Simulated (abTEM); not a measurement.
# HfOs seen along [001] in a scanning transmission electron microscope

HfOs (space group Pm3̄m, No. 221), with a = 3.262 Å. Multislice simulation (abTEM) with 200 keV electrons focused to a probe of 18 mrad half-angle, through 26 Å of crystal along [001], with the atoms at rest. The potential is that of free atoms plus the change by bonding from a PBE density from GPAW (a 450 eV cutoff and 7 × 7 × 7 k-points). The annular bright-field detector collects from 9 to 18 mrad. Symbols in the lower left quarter mark the atom columns.

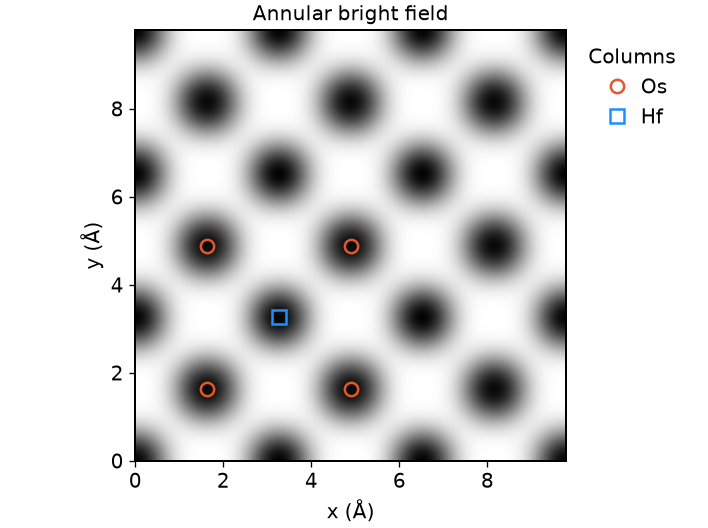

In the annular bright field atoms are dark: the Hf column lies about 46 % under the open gap and Os about 45 %.

Whether HfOs takes this structure at room conditions isn't tested here.

The run (abTEM, STEM image, HfOs) took 4.8 s on 1 thread of Arm Neoverse V1, shared host.
